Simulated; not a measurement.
# BeS: electron bands

Two layers of BeS; a = 3.425 Å in the plane. These bands were taken from a PBEsol calculation by the program (a plane-wave cutoff of 420 eV and 6 × 6 × 1 k-points). Dots are the computed points. Zero is the top of the valence band.

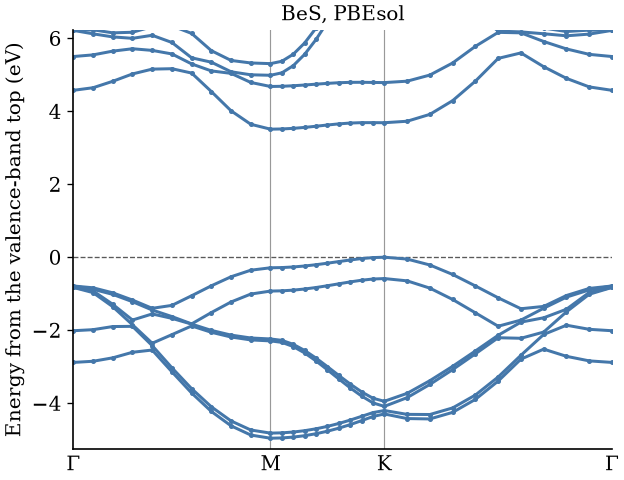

Along this path the valence-band top lies at K and the conduction-band bottom at M. The gap between them is 3.51 eV and indirect; the smallest vertical gap is 3.69 eV, at K. The uppermost set of filled bands, six in number, spans 5.0 eV on these lines. Gaps from PBEsol tend to fall short of measured ones, often by a third or more.

| point | highest filled (eV) | lowest empty (eV) | difference (eV) |
| --- | --- | --- | --- |
| Γ | −0.79 | 4.57 | 5.36 |
| M | −0.29 | 3.51 | 3.80 |
| K | 0.00 | 3.69 | 3.69 |

The run (SCF and bands, PBEsol, BeS, 4 atoms, k-mesh 6×6×1, cutoff 420 eV) took 3 s on 4 threads of Arm Neoverse V1, shared host.
